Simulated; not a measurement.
# Molecular dynamics, with input and output: C₃H₉FSi (part 1 of 2)

The run: molecular dynamics of C₃H₉FSi. Method and program: RKS PBE-D4/STO-3G.

It belongs to a series of runs on one base structure; here: dynamics from the last frame of an earlier run. Figures and captions count atoms from 1; the log counts them from 0 in places.

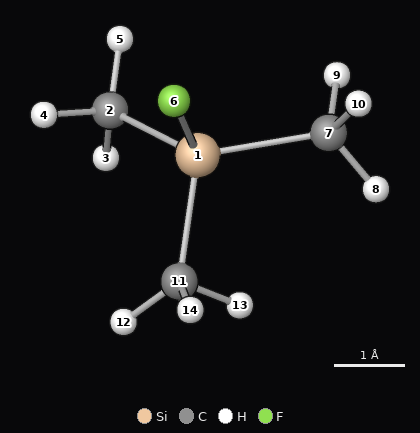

The input geometry (ball-and-stick view, seen at a tilt; atoms are numbered from 1 in the order of the input).

The input
```yaml
crystal:
  periodic: [false, false, false]
  atoms:
    - { symbol: Si, position_ang: [-0.040647, 0.044446, 0.034089] }
    - { symbol: C, position_ang: [0.082225, -0.167084, 1.902905] }
    - { symbol: H, position_ang: [-0.845845, -0.626569, 2.300332] }
    - { symbol: H, position_ang: [0.893806, -0.894437, 2.025119] }
    - { symbol: H, position_ang: [0.328914, 0.728763, 2.471045] }
    - { symbol: F, position_ang: [1.567958, 0.247712, -0.554353] }
    - { symbol: C, position_ang: [-0.900748, 1.530623, -0.817526] }
    - { symbol: H, position_ang: [-1.90317, 1.404236, -1.277141] }
    - { symbol: H, position_ang: [-1.04897, 2.31023, 0.004776] }
    - { symbol: H, position_ang: [-0.277163, 2.030896, -1.54773] }
    - { symbol: C, position_ang: [-0.858467, -1.492033, -0.55409] }
    - { symbol: H, position_ang: [-1.113795, -2.399288, 0.040086] }
    - { symbol: H, position_ang: [-1.864142, -1.120095, -0.7702] }
    - { symbol: H, position_ang: [-0.475716, -1.80145, -1.529435] }
basis:
  gaussian: { orbitals: STO-3G }
hamiltonian:
  xc: pbe
  dispersion: d4
md:
  timestep: 0.5
  n_steps: 100
  ensemble: nvt_langevin
  temperature: 300.0
  initial_velocities: maxwell_boltzmann
  seed: 269052
  friction: 0.01
```

Launch command:
```bash
dft run input.yaml --threads 1 --pin off --max-ram 2048MiB --backend cpu --events-out ev --progress --plain --runs-dir out
```

Output
```
Engine: dft, aarch64-unknown-linux-gnu
Functional definition: PBE
  parameter kappa = 0.804
  parameter beta = 0.06672455060314922
  exchange = pbe_x(kappa = kappa, mu = beta*pi^2/3)
  correlation = pbe_c(beta = beta)
545 factors; integrals over basis functions are off by at most 1.3e-5 eV
mean field evaluation 1: about -13670.8429 eV, gradient 2.4e1 eV
mean field evaluation 2: about -13668.5825 eV, gradient 3.6e1 eV
mean field evaluation 4: about -13672.7248 eV, gradient 1.9e0 eV
mean field evaluation 8: about -13672.6027 eV, gradient 6.3e-2 eV
mean field -13672.60266838 eV, -502.4588804401 hartree, gradient 8.4e-6 eV, S^2 0.000000; 0 other end points of the search recorded, 0 dependent functions left out
the calculation of the forces begins
reference -13672.60269486 eV, -502.4588814130 hartree; 25, 25 occupied and 13, 13 virtual orbitals, 545 factors
md step     0: t =     0.00 fs  T =   278.6 K  F+E_penalty+E_count = -13672.87341684 eV  E_kin = 0.504114 eV  (23 SCF iters)
these checks for a lower state are left out or cut short: starts, cluster_reference, orbital_swaps, neighbouring_geometries, increment
545 factors; integrals over basis functions are off by at most 1.3e-5 eV
mean field evaluation 16: about -13672.7429 eV, gradient 5.5e-1 eV
mean field -13672.61006495 eV, -502.4591522588 hartree, gradient 1.4e-5 eV, S^2 0.000000; 0 other end points of the search recorded, 0 dependent functions left out
the calculation of the forces begins
reference -13672.61009144 eV, -502.4591532326 hartree; 25, 25 occupied and 13, 13 virtual orbitals, 545 factors
md step     1: t =     0.50 fs  T =   269.4 K  F+E_penalty+E_count = -13672.88065096 eV  E_kin = 0.487582 eV  (25 SCF iters)
[... from here on the SCF iterations and repeated set-up lines of each step are left out, up to the last step ...]
md step     2: t =     1.00 fs  T =   272.7 K  F+E_penalty+E_count = -13672.88677323 eV  E_kin = 0.493481 eV  (25 SCF iters)
md step     3: t =     1.50 fs  T =   272.9 K  F+E_penalty+E_count = -13672.89045847 eV  E_kin = 0.493766 eV  (25 SCF iters)
md step     4: t =     2.00 fs  T =   268.9 K  F+E_penalty+E_count = -13672.89346660 eV  E_kin = 0.486579 eV  (25 SCF iters)
md step     5: t =     2.50 fs  T =   272.0 K  F+E_penalty+E_count = -13672.89503937 eV  E_kin = 0.492203 eV  (25 SCF iters)
md step     6: t =     3.00 fs  T =   272.8 K  F+E_penalty+E_count = -13672.89276620 eV  E_kin = 0.493612 eV  (25 SCF iters)
md step     7: t =     3.50 fs  T =   260.2 K  F+E_penalty+E_count = -13672.88923365 eV  E_kin = 0.470866 eV  (25 SCF iters)
md step     8: t =     4.00 fs  T =   258.3 K  F+E_penalty+E_count = -13672.88996771 eV  E_kin = 0.467509 eV  (25 SCF iters)
md step     9: t =     4.50 fs  T =   262.3 K  F+E_penalty+E_count = -13672.89917316 eV  E_kin = 0.474616 eV  (25 SCF iters)
md step    10: t =     5.00 fs  T =   260.6 K  F+E_penalty+E_count = -13672.91699637 eV  E_kin = 0.471681 eV  (25 SCF iters)
md step    11: t =     5.50 fs  T =   259.4 K  F+E_penalty+E_count = -13672.93918546 eV  E_kin = 0.469505 eV  (25 SCF iters)
md step    12: t =     6.00 fs  T =   266.0 K  F+E_penalty+E_count = -13672.96196033 eV  E_kin = 0.481332 eV  (25 SCF iters)
md step    13: t =     6.50 fs  T =   272.8 K  F+E_penalty+E_count = -13672.98711835 eV  E_kin = 0.493608 eV  (25 SCF iters)
md step    14: t =     7.00 fs  T =   285.4 K  F+E_penalty+E_count = -13673.02085137 eV  E_kin = 0.516540 eV  (25 SCF iters)
md step    15: t =     7.50 fs  T =   310.2 K  F+E_penalty+E_count = -13673.06278721 eV  E_kin = 0.561298 eV  (25 SCF iters)
md step    16: t =     8.00 fs  T =   326.7 K  F+E_penalty+E_count = -13673.10686593 eV  E_kin = 0.591212 eV  (25 SCF iters)
md step    17: t =     8.50 fs  T =   356.5 K  F+E_penalty+E_count = -13673.14436960 eV  E_kin = 0.645145 eV  (25 SCF iters, 3 dispersion substeps)
md step    18: t =     9.00 fs  T =   367.8 K  F+E_penalty+E_count = -13673.16566506 eV  E_kin = 0.665571 eV  (24 SCF iters, 3 dispersion substeps)
md step    19: t =     9.50 fs  T =   364.3 K  F+E_penalty+E_count = -13673.17053455 eV  E_kin = 0.659173 eV  (25 SCF iters, 3 dispersion substeps)
md step    20: t =    10.00 fs  T =   351.2 K  F+E_penalty+E_count = -13673.16257407 eV  E_kin = 0.635517 eV  (25 SCF iters, 3 dispersion substeps)
md step    21: t =    10.50 fs  T =   342.0 K  F+E_penalty+E_count = -13673.14642985 eV  E_kin = 0.618844 eV  (25 SCF iters, 3 dispersion substeps)
md step    22: t =    11.00 fs  T =   320.7 K  F+E_penalty+E_count = -13673.12865017 eV  E_kin = 0.580336 eV  (25 SCF iters, 3 dispersion substeps)
md step    23: t =    11.50 fs  T =   316.5 K  F+E_penalty+E_count = -13673.11228050 eV  E_kin = 0.572732 eV  (25 SCF iters, 3 dispersion substeps)
md step    24: t =    12.00 fs  T =   305.2 K  F+E_penalty+E_count = -13673.09724633 eV  E_kin = 0.552247 eV  (25 SCF iters, 3 dispersion substeps)
md step    25: t =    12.50 fs  T =   314.1 K  F+E_penalty+E_count = -13673.08120280 eV  E_kin = 0.568416 eV  (25 SCF iters, 3 dispersion substeps)
md step    26: t =    13.00 fs  T =   296.4 K  F+E_penalty+E_count = -13673.06293863 eV  E_kin = 0.536419 eV  (25 SCF iters, 3 dispersion substeps)
md step    27: t =    13.50 fs  T =   276.8 K  F+E_penalty+E_count = -13673.04240044 eV  E_kin = 0.500992 eV  (25 SCF iters, 3 dispersion substeps)
md step    28: t =    14.00 fs  T =   255.5 K  F+E_penalty+E_count = -13673.01991608 eV  E_kin = 0.462420 eV  (25 SCF iters, 3 dispersion substeps)
md step    29: t =    14.50 fs  T =   234.7 K  F+E_penalty+E_count = -13672.99464182 eV  E_kin = 0.424731 eV  (25 SCF iters, 3 dispersion substeps)
md step    30: t =    15.00 fs  T =   226.4 K  F+E_penalty+E_count = -13672.96737391 eV  E_kin = 0.409751 eV  (25 SCF iters, 3 dispersion substeps)
md step    31: t =    15.50 fs  T =   207.1 K  F+E_penalty+E_count = -13672.94003184 eV  E_kin = 0.374811 eV  (25 SCF iters, 3 dispersion substeps)
md step    32: t =    16.00 fs  T =   186.5 K  F+E_penalty+E_count = -13672.91761998 eV  E_kin = 0.337512 eV  (25 SCF iters, 3 dispersion substeps)
md step    33: t =    16.50 fs  T =   194.7 K  F+E_penalty+E_count = -13672.90913215 eV  E_kin = 0.352415 eV  (25 SCF iters, 3 dispersion substeps)
md step    34: t =    17.00 fs  T =   223.6 K  F+E_penalty+E_count = -13672.91833905 eV  E_kin = 0.404656 eV  (25 SCF iters, 3 dispersion substeps)
md step    35: t =    17.50 fs  T =   229.1 K  F+E_penalty+E_count = -13672.93680742 eV  E_kin = 0.414524 eV  (25 SCF iters, 3 dispersion substeps)
md step    36: t =    18.00 fs  T =   244.0 K  F+E_penalty+E_count = -13672.95861818 eV  E_kin = 0.441549 eV  (25 SCF iters, 3 dispersion substeps)
md step    37: t =    18.50 fs  T =   253.8 K  F+E_penalty+E_count = -13672.97732305 eV  E_kin = 0.459244 eV  (25 SCF iters, 3 dispersion substeps)
md step    38: t =    19.00 fs  T =   252.3 K  F+E_penalty+E_count = -13672.98554280 eV  E_kin = 0.456608 eV  (23 SCF iters, 3 dispersion substeps)
md step    39: t =    19.50 fs  T =   256.0 K  F+E_penalty+E_count = -13672.98447644 eV  E_kin = 0.463304 eV  (25 SCF iters, 3 dispersion substeps)
md step    40: t =    20.00 fs  T =   257.3 K  F+E_penalty+E_count = -13672.97776967 eV  E_kin = 0.465542 eV  (25 SCF iters, 3 dispersion substeps)
md step    41: t =    20.50 fs  T =   242.6 K  F+E_penalty+E_count = -13672.96886808 eV  E_kin = 0.439058 eV  (25 SCF iters, 3 dispersion substeps)
md step    42: t =    21.00 fs  T =   249.9 K  F+E_penalty+E_count = -13672.96151632 eV  E_kin = 0.452293 eV  (25 SCF iters, 3 dispersion substeps)
md step    43: t =    21.50 fs  T =   254.1 K  F+E_penalty+E_count = -13672.95933441 eV  E_kin = 0.459759 eV  (24 SCF iters, 3 dispersion substeps)
md step    44: t =    22.00 fs  T =   255.8 K  F+E_penalty+E_count = -13672.96151690 eV  E_kin = 0.462961 eV  (24 SCF iters, 3 dispersion substeps)
md step    45: t =    22.50 fs  T =   256.7 K  F+E_penalty+E_count = -13672.96278661 eV  E_kin = 0.464501 eV  (25 SCF iters, 3 dispersion substeps)
md step    46: t =    23.00 fs  T =   253.9 K  F+E_penalty+E_count = -13672.95980623 eV  E_kin = 0.459463 eV  (24 SCF iters, 3 dispersion substeps)
md step    47: t =    23.50 fs  T =   248.3 K  F+E_penalty+E_count = -13672.95305364 eV  E_kin = 0.449283 eV  (24 SCF iters, 3 dispersion substeps)
md step    48: t =    24.00 fs  T =   243.6 K  F+E_penalty+E_count = -13672.94383727 eV  E_kin = 0.440851 eV  (25 SCF iters, 3 dispersion substeps)
md step    49: t =    24.50 fs  T =   236.6 K  F+E_penalty+E_count = -13672.93527027 eV  E_kin = 0.428111 eV  (25 SCF iters, 3 dispersion substeps)
md step    50: t =    25.00 fs  T =   243.5 K  F+E_penalty+E_count = -13672.93358775 eV  E_kin = 0.440656 eV  (25 SCF iters, 3 dispersion substeps)
md step    51: t =    25.50 fs  T =   246.7 K  F+E_penalty+E_count = -13672.94322283 eV  E_kin = 0.446469 eV  (25 SCF iters, 3 dispersion substeps)
md step    52: t =    26.00 fs  T =   255.1 K  F+E_penalty+E_count = -13672.96314035 eV  E_kin = 0.461580 eV  (25 SCF iters, 3 dispersion substeps)
md step    53: t =    26.50 fs  T =   266.5 K  F+E_penalty+E_count = -13672.99357871 eV  E_kin = 0.482354 eV  (25 SCF iters, 3 dispersion substeps)
md step    54: t =    27.00 fs  T =   283.4 K  F+E_penalty+E_count = -13673.03641243 eV  E_kin = 0.512938 eV  (25 SCF iters, 3 dispersion substeps)
md step    55: t =    27.50 fs  T =   309.3 K  F+E_penalty+E_count = -13673.08443539 eV  E_kin = 0.559682 eV  (24 SCF iters, 3 dispersion substeps)
md step    56: t =    28.00 fs  T =   319.0 K  F+E_penalty+E_count = -13673.12739686 eV  E_kin = 0.577318 eV  (24 SCF iters, 3 dispersion substeps)
md step    57: t =    28.50 fs  T =   344.3 K  F+E_penalty+E_count = -13673.15831619 eV  E_kin = 0.623025 eV  (24 SCF iters, 3 dispersion substeps)
md step    58: t =    29.00 fs  T =   344.6 K  F+E_penalty+E_count = -13673.17435209 eV  E_kin = 0.623568 eV  (24 SCF iters, 3 dispersion substeps)
md step    59: t =    29.50 fs  T =   327.8 K  F+E_penalty+E_count = -13673.17612874 eV  E_kin = 0.593236 eV  (24 SCF iters, 3 dispersion substeps)
md step    60: t =    30.00 fs  T =   312.9 K  F+E_penalty+E_count = -13673.16875752 eV  E_kin = 0.566303 eV  (24 SCF iters, 3 dispersion substeps)
md step    61: t =    30.50 fs  T =   313.4 K  F+E_penalty+E_count = -13673.15797903 eV  E_kin = 0.567091 eV  (24 SCF iters, 3 dispersion substeps)
md step    62: t =    31.00 fs  T =   318.3 K  F+E_penalty+E_count = -13673.14847069 eV  E_kin = 0.576018 eV  (24 SCF iters, 3 dispersion substeps)
md step    63: t =    31.50 fs  T =   304.2 K  F+E_penalty+E_count = -13673.14413628 eV  E_kin = 0.550467 eV  (24 SCF iters, 3 dispersion substeps)
md step    64: t =    32.00 fs  T =   307.6 K  F+E_penalty+E_count = -13673.14296035 eV  E_kin = 0.556654 eV  (24 SCF iters, 3 dispersion substeps)
md step    65: t =    32.50 fs  T =   306.0 K  F+E_penalty+E_count = -13673.14170403 eV  E_kin = 0.553683 eV  (24 SCF iters, 3 dispersion substeps)
md step    66: t =    33.00 fs  T =   298.5 K  F+E_penalty+E_count = -13673.13671502 eV  E_kin = 0.540179 eV  (25 SCF iters, 3 dispersion substeps)
md step    67: t =    33.50 fs  T =   298.3 K  F+E_penalty+E_count = -13673.12322591 eV  E_kin = 0.539852 eV  (25 SCF iters, 3 dispersion substeps)
md step    68: t =    34.00 fs  T =   285.6 K  F+E_penalty+E_count = -13673.09778975 eV  E_kin = 0.516880 eV  (24 SCF iters, 3 dispersion substeps)
md step    69: t =    34.50 fs  T =   260.6 K  F+E_penalty+E_count = -13673.06292244 eV  E_kin = 0.471509 eV  (25 SCF iters, 3 dispersion substeps)
md step    70: t =    35.00 fs  T =   238.0 K  F+E_penalty+E_count = -13673.02409558 eV  E_kin = 0.430652 eV  (25 SCF iters, 3 dispersion substeps)
md step    71: t =    35.50 fs  T =   216.2 K  F+E_penalty+E_count = -13672.99023120 eV  E_kin = 0.391312 eV  (25 SCF iters, 3 dispersion substeps)
md step    72: t =    36.00 fs  T =   207.0 K  F+E_penalty+E_count = -13672.96888080 eV  E_kin = 0.374591 eV  (25 SCF iters, 3 dispersion substeps)
md step    73: t =    36.50 fs  T =   203.8 K  F+E_penalty+E_count = -13672.96106035 eV  E_kin = 0.368724 eV  (25 SCF iters, 3 dispersion substeps)
md step    74: t =    37.00 fs  T =   207.6 K  F+E_penalty+E_count = -13672.96571084 eV  E_kin = 0.375661 eV  (25 SCF iters, 3 dispersion substeps)
md step    75: t =    37.50 fs  T =   220.5 K  F+E_penalty+E_count = -13672.97884588 eV  E_kin = 0.399050 eV  (25 SCF iters, 3 dispersion substeps)
md step    76: t =    38.00 fs  T =   236.2 K  F+E_penalty+E_count = -13672.99449816 eV  E_kin = 0.427391 eV  (25 SCF iters, 3 dispersion substeps)
md step    77: t =    38.50 fs  T =   246.7 K  F+E_penalty+E_count = -13673.00870990 eV  E_kin = 0.446410 eV  (24 SCF iters, 3 dispersion substeps)
md step    78: t =    39.00 fs  T =   257.4 K  F+E_penalty+E_count = -13673.01872684 eV  E_kin = 0.465812 eV  (25 SCF iters, 3 dispersion substeps)
md step    79: t =    39.50 fs  T =   257.5 K  F+E_penalty+E_count = -13673.02595866 eV  E_kin = 0.465970 eV  (25 SCF iters, 3 dispersion substeps)
md step    80: t =    40.00 fs  T =   261.8 K  F+E_penalty+E_count = -13673.03325752 eV  E_kin = 0.473793 eV  (25 SCF iters, 3 dispersion substeps)
md step    81: t =    40.50 fs  T =   268.1 K  F+E_penalty+E_count = -13673.04158355 eV  E_kin = 0.485077 eV  (25 SCF iters, 3 dispersion substeps)
md step    82: t =    41.00 fs  T =   267.3 K  F+E_penalty+E_count = -13673.05126989 eV  E_kin = 0.483775 eV  (25 SCF iters, 3 dispersion substeps)
md step    83: t =    41.50 fs  T =   274.7 K  F+E_penalty+E_count = -13673.06194115 eV  E_kin = 0.497112 eV  (25 SCF iters, 3 dispersion substeps)
md step    84: t =    42.00 fs  T =   276.7 K  F+E_penalty+E_count = -13673.07209697 eV  E_kin = 0.500758 eV  (25 SCF iters, 3 dispersion substeps)
md step    85: t =    42.50 fs  T =   271.2 K  F+E_penalty+E_count = -13673.07906318 eV  E_kin = 0.490770 eV  (25 SCF iters, 3 dispersion substeps)
md step    86: t =    43.00 fs  T =   272.0 K  F+E_penalty+E_count = -13673.08078528 eV  E_kin = 0.492249 eV  (25 SCF iters, 3 dispersion substeps)
md step    87: t =    43.50 fs  T =   278.6 K  F+E_penalty+E_count = -13673.07805291 eV  E_kin = 0.504190 eV  (25 SCF iters, 3 dispersion substeps)
md step    88: t =    44.00 fs  T =   269.3 K  F+E_penalty+E_count = -13673.07234534 eV  E_kin = 0.487352 eV  (25 SCF iters, 3 dispersion substeps)
md step    89: t =    44.50 fs  T =   256.3 K  F+E_penalty+E_count = -13673.06450541 eV  E_kin = 0.463835 eV  (24 SCF iters, 3 dispersion substeps)
md step    90: t =    45.00 fs  T =   247.4 K  F+E_penalty+E_count = -13673.05803867 eV  E_kin = 0.447767 eV  (25 SCF iters, 3 dispersion substeps)
md step    91: t =    45.50 fs  T =   256.8 K  F+E_penalty+E_count = -13673.05796659 eV  E_kin = 0.464708 eV  (25 SCF iters, 3 dispersion substeps)
md step    92: t =    46.00 fs  T =   263.9 K  F+E_penalty+E_count = -13673.06877451 eV  E_kin = 0.477556 eV  (25 SCF iters, 3 dispersion substeps)
md step    93: t =    46.50 fs  T =   265.0 K  F+E_penalty+E_count = -13673.09118467 eV  E_kin = 0.479508 eV  (25 SCF iters, 3 dispersion substeps)
md step    94: t =    47.00 fs  T =   280.1 K  F+E_penalty+E_count = -13673.12192098 eV  E_kin = 0.506892 eV  (25 SCF iters, 3 dispersion substeps)
md step    95: t =    47.50 fs  T =   300.6 K  F+E_penalty+E_count = -13673.15686745 eV  E_kin = 0.543894 eV  (24 SCF iters, 3 dispersion substeps)
md step    96: t =    48.00 fs  T =   325.0 K  F+E_penalty+E_count = -13673.19288637 eV  E_kin = 0.588106 eV  (25 SCF iters, 3 dispersion substeps)
md step    97: t =    48.50 fs  T =   351.3 K  F+E_penalty+E_count = -13673.22674924 eV  E_kin = 0.635716 eV  (23 SCF iters)
md step    98: t =    49.00 fs  T =   355.0 K  F+E_penalty+E_count = -13673.25429051 eV  E_kin = 0.642509 eV  (24 SCF iters, 3 dispersion substeps)
md step    99: t =    49.50 fs  T =   380.7 K  F+E_penalty+E_count = -13673.27439357 eV  E_kin = 0.688846 eV  (24 SCF iters, 3 dispersion substeps)
these checks for a lower state are left out or cut short: starts, cluster_reference, orbital_swaps, neighbouring_geometries, increment
545 factors; integrals over basis functions are off by at most 2.1e-5 eV
mean field -13673.01174486 eV, -502.4739137232 hartree, gradient 1.2e-5 eV, S^2 0.000000; 0 other end points of the search recorded, 0 dependent functions left out
the calculation of the forces begins
reference -13673.01177097 eV, -502.4739146828 hartree; 25, 25 occupied and 13, 13 virtual orbitals, 545 factors
545 factors; integrals over basis functions are off by at most 2.1e-5 eV
mean field evaluation 800: about -13673.0517 eV, gradient 4.8e0 eV
mean field -13673.01174486 eV, -502.4739137232 hartree, gradient 1.2e-5 eV, S^2 0.000000; 1 other end points of the search recorded, 0 dependent functions left out
the calculation of the forces begins
reference -13673.01177097 eV, -502.4739146828 hartree; 25, 25 occupied and 13, 13 virtual orbitals, 545 factors
md step   100: t =    50.00 fs  T =   367.4 K  F+E_penalty+E_count = -13673.28432675 eV  E_kin = 0.664873 eV  (24 SCF iters, 3 dispersion substeps)
```

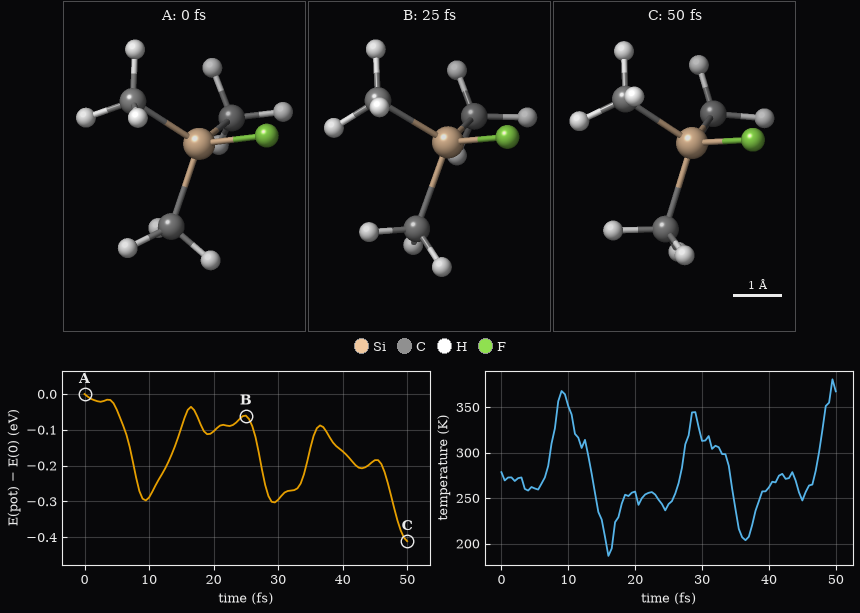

Frames of the molecular dynamics (ball-and-stick, seen at a tilt) above the curves, on which the letters mark them. The trajectory kept here has 101 frames over 50 fs. The temperature starts at 279 K, ranges from 187 to 381 K and averages 281 K over the second half. The potential energy ends 0.411 eV below its first value. After an unweighted best fit of the last frame on the first, the root-mean-square displacement is 0.38 Å, and H13 has moved furthest (0.77 Å).

Run time: the PBE-D4/STO-3G dynamics run behind this (14 atoms in its input) needed 4.4 min on one thread of Arm Neoverse V1, with a peak memory of 0.095 GiB. The host was shared, so the time is rough. The program was a development build.
